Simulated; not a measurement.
# Run report: RbCd, geometry relaxation

The run: geometry relaxation of RbCd (Fd-3m, 4 atoms in the cell). Method and program: DFT, revPBE, plane waves, PAW, no spin polarisation.

The structure was built on a prototype by a generator; it need not be a known phase. Figures and captions count atoms from 1; the log counts them from 0 in places.

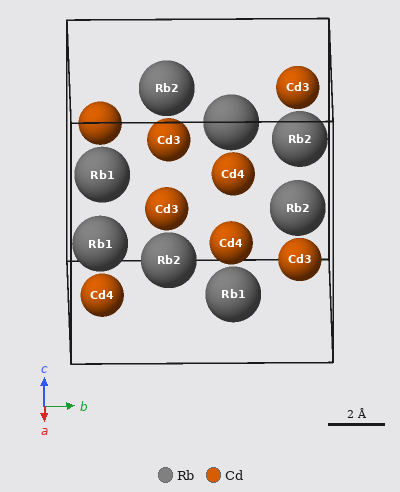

*The starting structure (spheres-only view of the cell 4 times as large as that of the calculation, set on its symmetry axes, seen at an oblique angle; atoms are numbered from 1 in the order of the input).*

**Results in brief**

```json
{"quantity": "outcome", "value": "converged"}
{"quantity": "space group (tolerance 0.01 Å)", "value": "Fd-3m (227)"}
{"quantity": "electrons treated", "value": "58"}
{"quantity": "free energy", "value": "−23064.8462 eV"}
{"quantity": "Fermi energy", "value": "5.484 eV"}
{"quantity": "pressure", "value": "0.00 GPa"}
{"quantity": "final volume", "value": "189.46 Å³"}
{"quantity": "largest force (length of the vector) at the end", "value": "under 0.001 eV/Å"}
{"quantity": "final cell", "value": "a = 6.447 Å, b = 6.447 Å, c = 6.447 Å, α = 60.00°, β = 60.00°, γ = 60.00°"}
{"quantity": "hardware", "value": "1 thread of Arm Neoverse V1, 24 GiB of memory available, shared host"}
{"quantity": "wall time", "value": "32 s"}
{"quantity": "peak memory", "value": "0.46 GiB"}
```

**Notes**

Settings chosen away from the usual ones: scf.mixing.preconditioner = "kerker", hamiltonian.xc = "revpbe".

**The input**
```yaml
crystal:
  lattice:
    - [0.0, 4.7375526364, 4.7375526364]
    - [4.7375526364, 0.0, 4.7375526364]
    - [4.7375526364, 4.7375526364, 0.0]
  atoms:
    - { symbol: Rb, position: [0.125, 0.125, 0.125] }
    - { symbol: Rb, position: [-0.125, -0.125, -0.125] }
    - { symbol: Cd, position: [0.375, 0.375, 0.375] }
    - { symbol: Cd, position: [-0.375, -0.375, -0.375] }
kpoints:
  mp_grid: { grid: [7, 7, 7] }
scf:
  occupations: { method: fermi_dirac, width: 0.05 }
  mixing: { preconditioner: kerker }
hamiltonian:
  xc: revpbe
  pseudopotentials: { kind: paw }
output:
  forces: true
  stress: true
relax:
  f_tol: 0.005
  max_steps: 50
  cell: {}
```

Command:
```bash
dft run input.yaml --threads 1 --pin off --max-ram 3072MiB --backend cpu --events-out ev --progress --plain --runs-dir out
```

**Output**
```
Engine: dft, aarch64-unknown-linux-gnu
Pseudopotentials: kind: paw
Pseudopotential: Rb, paw, valence charge 9, recommended cutoff 420 eV (normal), Rb.paw
Pseudopotential: Cd, paw, valence charge 20, recommended cutoff 420 eV (normal), Cd.paw
Functional definition: revPBE
  parameter kappa = 1.245
  parameter beta = 0.06672455060314922
  exchange = pbe_x(kappa = kappa, mu = beta*pi^2/3)
  correlation = pbe_c(beta = beta)
Crystal: 4 atoms, lattice volume = 212.663 Å³
Basis set: ecut = 420 eV, 4111 PW (Γ), exchange–correlation on 90×90×90 points (8 copies of the dense FFT grid, shifted against one another)
Bands: 35, of which v1, the nominal top of the filled ones, is band 29 counted from 1 (28 counted from 0)
Symmetry: 48 space group operations
Space group: Fd-3m (ITA 227), of the structure as read, at distance tolerance 6.0e-5 Å
k-points: 20 of 343
Non-local potential: Rb, projectors of the file, l = 0: 3, l = 1: 2, l = 2: 2
Non-local potential: Cd, projectors of the file, l = 0: 3, l = 1: 2, l = 2: 2, l = 3: 1
PAW form: soft (Blöchl's): semilocal exchange-correlation on the pseudo side does not see the compensation charge
PAW frozen core: Rb, regenerated for the run's functional, and the local potential with it (the file was generated under x = pbe(κ = 0.804, μ = 0.2195149727645171), c = pbe(β = 0.06672455060314922))
PAW frozen core: Cd, regenerated for the run's functional, and the local potential with it (the file was generated under x = pbe(κ = 0.804, μ = 0.2195149727645171), c = pbe(β = 0.06672455060314922))
PAW one-centre angular grid: Rb, 110 points (default); XC on 64 Gauss nodes
PAW one-centre angular grid: Cd, 590 points (default); XC on 64 Gauss nodes
Initial density: superposition of atomic densities (neutral atoms: chi_scale 0, normalization atom), corrected by the library's trained network
Initial wavefunctions: pseudopotential atomic-orbital guess
Functional: x = revpbe(κ = 1.245, μ = 0.2195149727645171), c = pbe(β = 0.06672455060314922)
SCF iter   1: F=—  HF=-23064.818050 eV  |F-HF|=—  |Δ(HF+E_count)|=         —  Δρ=2.21e-3  dr2=1.42e-2  ethr=1.77e-3  ⟨swp⟩=7.0  Hψ=2910  notcnv=0
SCF iter   2: F=—  HF=-23064.816130 eV  |F-HF|=—  |Δ(HF+E_count)|=   1.92e-3  Δρ=8.51e-4  dr2=2.84e-3  ethr=2.44e-5  ⟨swp⟩=2.0  Hψ=1142  notcnv=0
SCF iter   3: F=—  HF=-23064.815803 eV  |F-HF|=—  |Δ(HF+E_count)|=   3.26e-4  Δρ=3.72e-4  dr2=6.46e-4  ethr=4.90e-6  ⟨swp⟩=2.6  Hψ=893  notcnv=0
SCF iter   4: F=—  HF=-23064.815769 eV  |F-HF|=—  |Δ(HF+E_count)|=   3.40e-5  Δρ=1.05e-4  dr2=4.58e-5  ethr=1.11e-6  ⟨swp⟩=2.0  Hψ=958  notcnv=0
SCF iter   5: F=—  HF=-23064.815662 eV  |F-HF|=—  |Δ(HF+E_count)|=   1.07e-4  Δρ=3.88e-5  dr2=1.08e-5  ethr=7.90e-8  ⟨swp⟩=2.8  Hψ=1104  notcnv=0
SCF iter   6: F=—  HF=-23064.815660 eV  |F-HF|=—  |Δ(HF+E_count)|=   2.33e-6  Δρ=1.87e-5  dr2=1.50e-6  ethr=1.86e-8  ⟨swp⟩=2.1  Hψ=1001  notcnv=0
SCF iter   7: F=—  HF=-23064.815660 eV  |F-HF|=—  |Δ(HF+E_count)|=   6.09e-8  Δρ=6.91e-6  dr2=1.13e-7  ethr=2.59e-9  ⟨swp⟩=2.0  Hψ=966  notcnv=0
SCF iter   8: F=-23064.815660 eV  HF=-23064.815660 eV  |F-HF|=1.89e-8  |Δ(HF+E_count)|=   1.58e-7  Δρ=1.96e-6  dr2=1.06e-8  ethr=1.72e-10  ⟨swp⟩=4.9  Hψ=2421  notcnv=0
SCF 1 converged in 8 iterations: F = -23064.815660 eV  dr2 = 1.06e-8
  greatest PAW one-centre occupation: 1.000 electrons in one spin orbital (limit 2), on the Cd atom at site 3 (counted from 0), in its partial waves of l = 0
relax step   1: F+E_penalty+E_count = -23064.81565999 eV  Δ(F+E_penalty+E_count) = +0.000e0 eV  max|allowed force component| = 1.850e-17 eV/Å  Δτ_max = 0.0000 Å  P = -0.379 GPa  Ω = 212.663 Å³  (8 SCF iters, dr2 threshold 1.00e-7 eV, accepted)
Crystal: 4 atoms, lattice volume = 210.137 Å³
Initial density: handed on by an earlier stage of this run
Initial wavefunctions: those handed on with the density
iter 1 solved again at ethr=7.54e-7 eV; its pass at ethr=3.10e-3 eV (dr2=4.38e-4 eV) is discarded
SCF iter   1: F=—  HF=-23064.821874 eV  |F-HF|=—  |Δ(HF+E_count)|=         —  Δρ=2.80e-4  dr2=4.40e-4  ethr=7.54e-7  ⟨swp⟩=2.1  Hψ=3263  notcnv=0
SCF iter   2: F=—  HF=-23064.821779 eV  |F-HF|=—  |Δ(HF+E_count)|=   9.49e-5  Δρ=1.54e-4  dr2=1.67e-4  ethr=7.54e-7  ⟨swp⟩=2.3  Hψ=946  notcnv=0
SCF iter   3: F=—  HF=-23064.821630 eV  |F-HF|=—  |Δ(HF+E_count)|=   1.49e-4  Δρ=6.19e-5  dr2=3.32e-5  ethr=2.87e-7  ⟨swp⟩=2.0  Hψ=757  notcnv=0
SCF iter   4: F=—  HF=-23064.821620 eV  |F-HF|=—  |Δ(HF+E_count)|=   1.01e-5  Δρ=2.29e-5  dr2=2.56e-6  ethr=5.72e-8  ⟨swp⟩=2.0  Hψ=976  notcnv=0
SCF iter   5: F=-23064.821620 eV  HF=-23064.821620 eV  |F-HF|=7.09e-8  |Δ(HF+E_count)|=   4.85e-7  Δρ=1.02e-5  dr2=3.56e-7  ethr=6.20e-10  ⟨swp⟩=3.1  Hψ=2740  notcnv=0
SCF 2 converged in 5 iterations: F = -23064.821620 eV  dr2 = 3.56e-7
relax step   2: F+E_penalty+E_count = -23064.82161961 eV  Δ(F+E_penalty+E_count) = -5.960e-3 eV  max|allowed force component| = 1.623e-16 eV/Å  Δτ_max = 0.0000 Å  P = -0.349 GPa  Ω = 210.137 Å³  energy of the carried Pulay correction = +2.138e-4 eV  (5 SCF iters, dr2 threshold 3.60e-7 eV, accepted)
Crystal: 4 atoms, lattice volume = 184.805 Å³
Basis set: ecut = 420 eV, 3695 PW (Γ), exchange–correlation on 90×90×90 points (8 copies of the dense FFT grid, shifted against one another)
iter 1 solved again at ethr=8.49e-5 eV; its pass at ethr=3.10e-3 eV (dr2=4.92e-2 eV) is discarded
SCF iter   1: F=—  HF=-23064.863762 eV  |F-HF|=—  |Δ(HF+E_count)|=         —  Δρ=3.32e-3  dr2=4.93e-2  ethr=8.49e-5  ⟨swp⟩=1.9  Hψ=4042  notcnv=0
SCF iter   2: F=—  HF=-23064.853140 eV  |F-HF|=—  |Δ(HF+E_count)|=   1.06e-2  Δρ=1.76e-3  dr2=1.73e-2  ethr=8.49e-5  ⟨swp⟩=2.0  Hψ=908  notcnv=0
SCF iter   3: F=—  HF=-23064.848209 eV  |F-HF|=—  |Δ(HF+E_count)|=   4.93e-3  Δρ=7.00e-4  dr2=3.59e-3  ethr=2.99e-5  ⟨swp⟩=2.2  Hψ=792  notcnv=0
SCF iter   4: F=—  HF=-23064.847077 eV  |F-HF|=—  |Δ(HF+E_count)|=   1.13e-3  Δρ=2.59e-4  dr2=2.83e-4  ethr=6.18e-6  ⟨swp⟩=2.0  Hψ=1106  notcnv=0
SCF iter   5: F=—  HF=-23064.846915 eV  |F-HF|=—  |Δ(HF+E_count)|=   1.62e-4  Δρ=1.14e-4  dr2=3.92e-5  ethr=4.88e-7  ⟨swp⟩=2.0  Hψ=986  notcnv=0
SCF iter   6: F=—  HF=-23064.846918 eV  |F-HF|=—  |Δ(HF+E_count)|=   2.51e-6  Δρ=3.55e-5  dr2=3.02e-6  ethr=6.76e-8  ⟨swp⟩=2.4  Hψ=1204  notcnv=0
SCF iter   7: F=-23064.846920 eV  HF=-23064.846920 eV  |F-HF|=2.21e-7  |Δ(HF+E_count)|=   2.26e-6  Δρ=7.82e-6  dr2=1.12e-7  ethr=5.25e-10  ⟨swp⟩=3.4  Hψ=2882  notcnv=0
SCF 3 converged in 7 iterations: F = -23064.846920 eV  dr2 = 1.12e-7
relax step   3: F+E_penalty+E_count = -23064.84692010 eV  Δ(F+E_penalty+E_count) = -2.530e-2 eV  max|allowed force component| = 7.980e-17 eV/Å  Δτ_max = 0.0000 Å  P = +0.128 GPa  Ω = 184.805 Å³  energy of the carried Pulay correction = +2.568e-3 eV  (7 SCF iters, dr2 threshold 3.05e-7 eV, accepted)
Crystal: 4 atoms, lattice volume = 189.462 Å³
Basis set: ecut = 420 eV, 3719 PW (Γ), exchange–correlation on 90×90×90 points (8 copies of the dense FFT grid, shifted against one another)
iter 1 solved again at ethr=3.65e-6 eV; its pass at ethr=3.10e-3 eV (dr2=2.12e-3 eV) is discarded
SCF iter   1: F=—  HF=-23064.849099 eV  |F-HF|=—  |Δ(HF+E_count)|=         —  Δρ=6.52e-4  dr2=2.02e-3  ethr=3.65e-6  ⟨swp⟩=1.9  Hψ=3408  notcnv=0
SCF iter   2: F=—  HF=-23064.848678 eV  |F-HF|=—  |Δ(HF+E_count)|=   4.21e-4  Δρ=3.52e-4  dr2=7.51e-4  ethr=3.48e-6  ⟨swp⟩=2.1  Hψ=955  notcnv=0
SCF iter   3: F=—  HF=-23064.848468 eV  |F-HF|=—  |Δ(HF+E_count)|=   2.10e-4  Δρ=1.36e-4  dr2=1.43e-4  ethr=1.30e-6  ⟨swp⟩=2.0  Hψ=757  notcnv=0
SCF iter   4: F=—  HF=-23064.848435 eV  |F-HF|=—  |Δ(HF+E_count)|=   3.31e-5  Δρ=5.49e-5  dr2=1.23e-5  ethr=2.46e-7  ⟨swp⟩=2.0  Hψ=977  notcnv=0
SCF iter   5: F=—  HF=-23064.848310 eV  |F-HF|=—  |Δ(HF+E_count)|=   1.25e-4  Δρ=2.76e-5  dr2=2.04e-6  ethr=2.12e-8  ⟨swp⟩=2.0  Hψ=956  notcnv=0
SCF iter   6: F=—  HF=-23064.848310 eV  |F-HF|=—  |Δ(HF+E_count)|=   2.47e-8  Δρ=1.05e-5  dr2=2.69e-7  ethr=3.51e-9  ⟨swp⟩=2.9  Hψ=1345  notcnv=0
SCF iter   7: F=-23064.848310 eV  HF=-23064.848310 eV  |F-HF|=1.35e-8  |Δ(HF+E_count)|=   6.22e-8  Δρ=2.03e-6  dr2=9.64e-9  ethr=7.07e-11  ⟨swp⟩=3.0  Hψ=2732  notcnv=0
SCF 4 converged in 7 iterations: F = -23064.848310 eV  dr2 = 9.64e-9
relax step   4: F+E_penalty+E_count = -23064.84830972 eV  Δ(F+E_penalty+E_count) = -1.390e-3 eV  max|allowed force component| = 6.014e-17 eV/Å  Δτ_max = 0.0000 Å  P = +0.003 GPa  Ω = 189.462 Å³  energy of the carried Pulay correction = +2.104e-3 eV  (7 SCF iters, dr2 threshold 4.10e-8 eV, accepted)
Initial wavefunctions: pseudopotential atomic-orbital guess (no wavefunctions were taken with the density)
iter 1 solved again at ethr=2.13e-8 eV; its pass at ethr=3.10e-3 eV (dr2=1.24e-5 eV) is discarded
SCF iter   1: F=—  HF=-23064.846074 eV  |F-HF|=—  |Δ(HF+E_count)|=         —  Δρ=1.58e-4  dr2=7.74e-6  ethr=2.13e-8  ⟨swp⟩=4.2  Hψ=5357  notcnv=0
SCF iter   2: F=—  HF=-23064.846092 eV  |F-HF|=—  |Δ(HF+E_count)|=   1.80e-5  Δρ=7.50e-5  dr2=2.03e-6  ethr=1.33e-8  ⟨swp⟩=2.0  Hψ=1249  notcnv=0
SCF iter   3: F=—  HF=-23064.846190 eV  |F-HF|=—  |Δ(HF+E_count)|=   9.74e-5  Δρ=2.03e-5  dr2=1.64e-7  ethr=3.50e-9  ⟨swp⟩=2.0  Hψ=955  notcnv=0
SCF iter   4: F=—  HF=-23064.846190 eV  |F-HF|=—  |Δ(HF+E_count)|=   2.57e-7  Δρ=1.51e-6  dr2=1.66e-9  ethr=2.83e-10  ⟨swp⟩=2.0  Hψ=957  notcnv=0
SCF iter   5: F=—  HF=-23064.846190 eV  |F-HF|=—  |Δ(HF+E_count)|=   3.09e-9  Δρ=1.83e-7  dr2=9.47e-11  ethr=2.87e-12  ⟨swp⟩=2.0  Hψ=1279  notcnv=0
SCF iter   6: F=-23064.846190 eV  HF=-23064.846190 eV  |F-HF|=1.82e-11  |Δ(HF+E_count)|=  8.37e-11  Δρ=7.05e-8  dr2=1.53e-11  ethr=1.00e-12  ⟨swp⟩=4.8  Hψ=2294  notcnv=0
SCF 5 converged in 6 iterations: F = -23064.846190 eV  dr2 = 1.53e-11
relax step   5: F+E_penalty+E_count = -23064.84618985 eV  Δ(F+E_penalty+E_count) = +2.120e-3 eV  max|allowed force component| = 8.616e-17 eV/Å  Δτ_max = 0.0000 Å  P = +0.001 GPa  Ω = 189.462 Å³  stress off target by 1.43e-3 GPa  SCF on the basis re-selected at this cell (its energy is not comparable with the rows above)  (6 SCF iters)
```

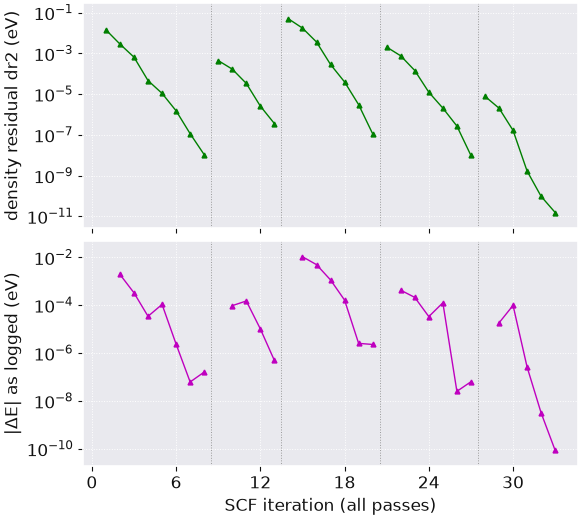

*Convergence of the self-consistent field: density residual dr2 and size of the energy change against the SCF iteration. The dotted lines part the SCF passes of the relaxation: geometry steps, rejected trials and re-solves on a re-selected basis.*

The 5 passes take 5 to 8 iterations each, 33 in all.

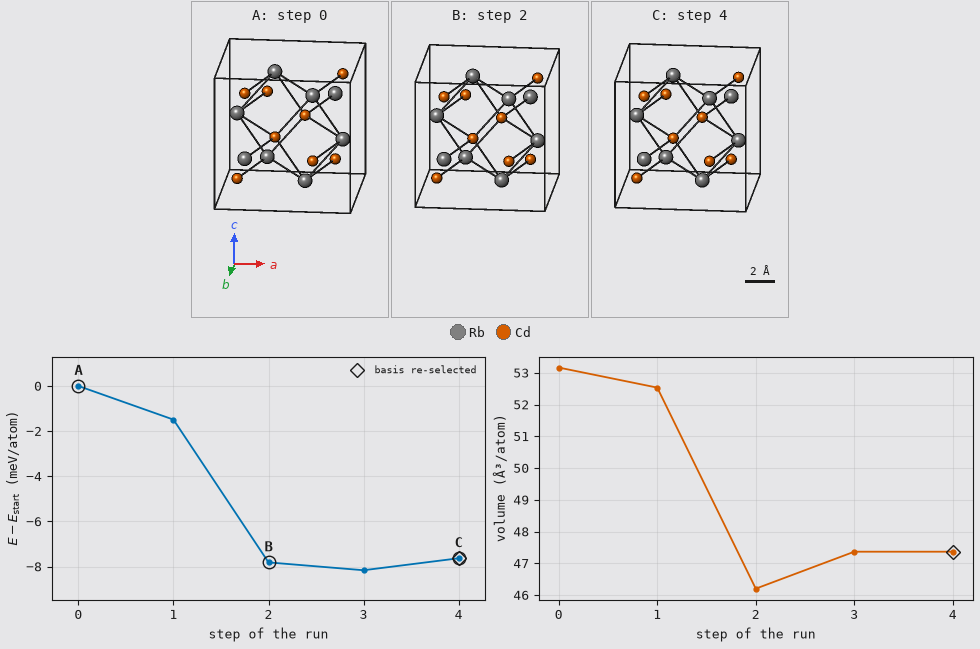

*Frames of the relaxation (ball-and-stick view of the cell 4 times as large as that of the calculation, set on its symmetry axes, seen at an oblique angle) above the curves, on which the letters mark them (the first geometry is step 0 here and step 1 in the log).*

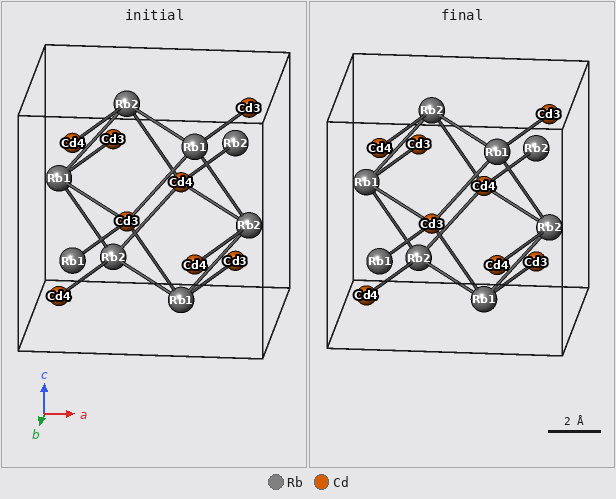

*Before (left) and after (right) the relaxation, at one scale (ball-and-stick view of the cell 4 times as large as that of the calculation, set on its symmetry axes, seen at an oblique angle).*

The energy falls by 8.2 meV per atom in 3 geometry steps. All forces vanish by symmetry, so only the cell relaxes. The pressure goes from −0.38 to 0.00 GPa. No atom moves by more than 0.005 Å relative to the cell. The volume changes by −10.9 %, with a = b = c 9.475 → 9.117 Å (−3.8 %). Among the contacts that change: Rb1–Rb2 4.103 → 3.948 Å, Rb1–Cd3 4.103 → 3.948 Å. The space group stays Fd-3m (No. 227). A last SCF at the same geometry on a re-selected plane-wave basis shifts the energy by +0.5 meV per atom. (Atoms are counted from 1 in the order of the input.)

```
basis re-selected at this cell: Δ(F+E_penalty+E_count) = +2.120e-3 eV, ΔP = -0.002 GPa vs the last step (what re-selecting the basis moved, of the pressure what is left beyond the Pulay correction that the steps carried, after the strain that the cell walked since its last selection, with what the two solves' SCF thresholds leave and, on support functions, any second-order correction that the steps lacked; it is no measure of the basis error at this ecutwfc). This SCF's stress stands 1.43e-3 GPa from its target on what of the cell is left free (relax.cell.stress_tol is 5.00e-2 GPa) and its largest allowed force component is 8.62e-17 eV/Å (relax.f_tol is 5.00e-3 eV/Å): within both
SCF converged after 6 iterations
Free energy (F): -23064.846190 eV
Harris-Foulkes:  -23064.846190 eV  (|F-HF|=1.82e-11)
Internal energy: -23064.820980 eV  (E = F + TS)
E sigma→0 (E₀):  -23064.833585 eV
Entropy (-TS):   -0.025210 eV (-6.303 meV/atom)
Fermi energy:    5.483769 eV
--- Per-component energies (eV) ---
  E_band       = -1317.918620
  E_kinetic    = 1392.577191
  E_local      = -10070.690665  (includes V_loc(G=0)·N_el)
  E_nonlocal   = 407.408414
  E_hartree    = 4408.974026
  E_xc         = -613.436904
  E_vxc        = -713.375895  (∫ρ·V_xc dr)
  E_paw        = -13421.532045  (= ΣΔE_a)
  E_vpaw       = -1151.786006  (= ΣTr[D̂ρ^β])
  E_aug_tail   = 0.000026  (compensation charges beyond the density's cutoff)
  E_ewald      = -5167.865425
  E_core_change = -0.255599  (= ΣΔE_core)
  E_smearing   = -0.025210  (= −TS)
  E_closure    = -0.000000  (closes the sum)
  Σ components = -23064.846190   (vs F -23064.846190, Δ=0.00e0)
--- Forces (eV/Å), atoms counted from 1 ---
  atom   1  Rb    -0.00000000    -0.00000000    -0.00000000
  atom   2  Rb    -0.00000000    -0.00000000    -0.00000000
  atom   3  Cd    -0.00000000     0.00000000    -0.00000000
  atom   4  Cd     0.00000000    -0.00000000     0.00000000
  max |Σ_I F_I| component: 1.36e-16 eV/Å
--- Stress (GPa, compression-positive) ---
        0.001428       0.000000       0.000000
        0.000000       0.001428       0.000000
        0.000000       0.000000       0.001428
  P = ⅓ Tr σ = 0.0014 GPa (0.014 kbar)
--- Relaxed structure (4 steps of the walk, 4 accepted, 1 SCFs on fresh bases) ---
  F+E_penalty+E_count = -23064.84618985 eV   max|allowed force component| = 8.616e-17 eV/Å   (the final SCF, on the basis selected at the relaxed cell)
  cell:  # Å, volume = 189.4619 Å³
    - [-9.236954285375343e-33, 4.558590968562652, 4.558590968562652]
    - [4.558590968562652, -1.6165067602369455e-32, 4.558590968562652]
    - [4.558590968562652, 4.558590968562652, 4.3151431903584495e-34]
  atoms:
    - { symbol: Rb, position: [0.125, 0.125, 0.125] }
    - { symbol: Rb, position: [-0.125, -0.125, -0.125] }
    - { symbol: Cd, position: [0.375, 0.375, 0.375] }
    - { symbol: Cd, position: [-0.375, -0.375, -0.375] }
```

**Trajectory as extended XYZ (Å, eV, eV/Å), 5 frames, from step=1 to step=5**
```
4
Lattice="0.0000 4.7376 4.7376 4.7376 0.0000 4.7376 4.7376 4.7376 0.0000" Properties=species:S:1:pos:R:3:forces:R:3 step=1 energy=-23064.81566 pressure_GPa=-0.38
Rb    1.1844    1.1844    1.1844    0.0000   0.0000   0.0000
Rb   -1.1844   -1.1844   -1.1844    0.0000   0.0000   0.0000
Cd    3.5532    3.5532    3.5532    0.0000   0.0000   0.0000
Cd   -3.5532   -3.5532   -3.5532    0.0000   0.0000   0.0000
4
Lattice="0.0000 4.7187 4.7187 4.7187 0.0000 4.7187 4.7187 4.7187 0.0000" Properties=species:S:1:pos:R:3:forces:R:3 step=2 energy=-23064.82162 pressure_GPa=-0.35
Rb    1.1797    1.1797    1.1797    0.0000   0.0000   0.0000
Rb   -1.1797   -1.1797   -1.1797    0.0000   0.0000   0.0000
Cd    3.5390    3.5390    3.5390    0.0000   0.0000   0.0000
Cd   -3.5390   -3.5390   -3.5390    0.0000   0.0000   0.0000
4
Lattice="0.0000 4.5209 4.5209 4.5209 0.0000 4.5209 4.5209 4.5209 0.0000" Properties=species:S:1:pos:R:3:forces:R:3 step=3 energy=-23064.84692 pressure_GPa=0.13
Rb    1.1302    1.1302    1.1302    0.0000   0.0000   0.0000
Rb   -1.1302   -1.1302   -1.1302    0.0000   0.0000   0.0000
Cd    3.3907    3.3907    3.3907    0.0000   0.0000   0.0000
Cd   -3.3907   -3.3907   -3.3907    0.0000   0.0000   0.0000
4
Lattice="0.0000 4.5586 4.5586 4.5586 0.0000 4.5586 4.5586 4.5586 0.0000" Properties=species:S:1:pos:R:3:forces:R:3 step=4 energy=-23064.84831 pressure_GPa=0.00
Rb    1.1396    1.1396    1.1396    0.0000   0.0000   0.0000
Rb   -1.1396   -1.1396   -1.1396    0.0000   0.0000   0.0000
Cd    3.4189    3.4189    3.4189    0.0000   0.0000   0.0000
Cd   -3.4189   -3.4189   -3.4189    0.0000   0.0000   0.0000
4
Lattice="0.0000 4.5586 4.5586 4.5586 0.0000 4.5586 4.5586 4.5586 0.0000" Properties=species:S:1:pos:R:3:forces:R:3 step=5 energy=-23064.84619 pressure_GPa=0.00
Rb    1.1396    1.1396    1.1396    0.0000   0.0000   0.0000
Rb   -1.1396   -1.1396   -1.1396    0.0000   0.0000   0.0000
Cd    3.4189    3.4189    3.4189    0.0000   0.0000   0.0000
Cd   -3.4189   -3.4189   -3.4189    0.0000   0.0000   0.0000
```
